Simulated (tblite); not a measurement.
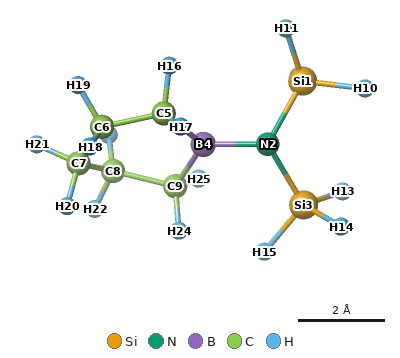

Starting structure of C5H16BNSi2. A ball-and-stick model, seen at a tilt.

All numbers below come from GFN2-xTB geometry optimisation, gas phase in tblite 0.8.0.

```xyz
25

Si   -2.6015   -1.2751    0.9577
N    -1.6395    0.2083    0.8642
Si   -2.5239    1.4315   -0.0282
B    -0.2275   -0.0325    0.3156
C     0.8476   -0.4697    1.3860
C     2.2587   -0.3302    1.0022
C     2.6288    0.0845   -0.3629
C     1.6152   -0.0531   -1.4279
C     0.2519    0.4950   -1.0804
H    -3.9628   -0.8762    1.4284
H    -2.1356   -2.2601    1.9227
H    -2.7796   -1.8585   -0.3793
H    -3.6379    0.8670   -0.8302
H    -3.1490    2.3337    0.9662
H    -1.6545    2.2565   -0.8799
H     0.6756   -1.5159    1.7475
H     0.6664    0.1726    2.2863
H     2.7455    0.3842    1.7175
H     2.7720   -1.3038    1.2218
H     3.0097    1.1362   -0.3278
H     3.5103   -0.5237   -0.6670
H     1.9660    0.5690   -2.2903
H     1.5450   -1.0832   -1.8414
H     0.2744    1.5894   -1.0878
H    -0.4662    0.0785   -1.8251
```

Question: Predict the outcome.

Answer: H11 moves most after the best rigid fit: 2.18 Å. Largest moves by element: H 2.18 Å, Si 0.93 Å, C 0.87 Å, N 0.47 Å, B 0.16 Å. Among the contacts that change: N2–B4 1.534 → 1.421 Å, C5–C6 1.469 → 1.533 Å, C6–C7 1.474 → 1.525 Å, C7–C8 1.477 → 1.525 Å. Among the angles between lasting bonds that change: Si1–N2–Si3 109.7° → 119.6°, C5–C6–C7 120.7° → 111.5°, Si1–N2–B4 112.8° → 120.2°. Among other motions, torsion angles change about C5–C6 by about 50°, C6–C7 by about 45°, B4–C5 by about 35°. Over 262 geometry steps the energy falls by 147.4 kJ/mol. Cost: 3 s on 1 thread of Arm Neoverse V1, on a shared host.

History of the run:

```
step  E − E(0), kJ/mol
   0              0.00
   1            -43.45
   2            -53.97
   3            -63.72
   4            -69.27
   5            -72.51
   6            -75.66
   7            -78.69
   8            -81.21
   9            -83.42
  10            -85.90
  23           -112.05
  37           -116.20
  50           -125.95
  63           -131.01
  76           -132.67
  90           -137.24
 103           -140.34
 116           -141.56
 129           -141.92
 143           -142.16
 156           -142.27
 169           -142.98
 182           -144.05
 196           -144.87
 209           -145.23
 222           -145.85
 235           -146.27
 249           -147.20
 262           -147.44
```

The structure at the end:

```xyz
25

Si   -2.3847   -0.8381    1.7444
N    -1.6838    0.0779    0.4160
Si   -2.7349    0.9783   -0.6701
B    -0.2776    0.0841    0.2147
C     0.7089   -0.6599    1.2159
C     2.0460   -1.0704    0.5885
C     2.6519    0.0667   -0.2273
C     1.7539    0.4173   -1.4085
C     0.3929    0.9458   -0.9419
H    -3.8178   -0.5550    1.7842
H    -1.7705   -0.4038    3.0012
H    -2.1749   -2.2690    1.5032
H    -2.6972    0.3495   -1.9942
H    -4.0946    0.9226   -0.1377
H    -2.2930    2.3737   -0.7191
H     0.2579   -1.5390    1.6826
H     0.9181    0.0370    2.0360
H     2.7472   -1.3799    1.3692
H     1.8878   -1.9293   -0.0691
H     2.7790    0.9463    0.4081
H     3.6386   -0.2291   -0.5928
H     2.2481    1.1607   -2.0406
H     1.6026   -0.4800   -2.0141
H     0.5384    1.9573   -0.5451
H    -0.2531    1.0607   -1.8157
```

The end point in the same view:

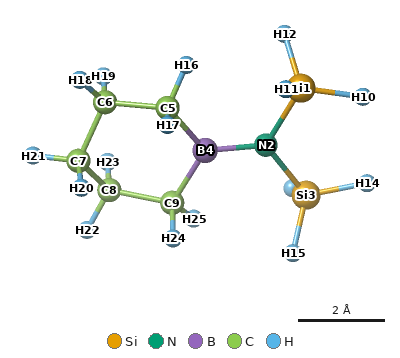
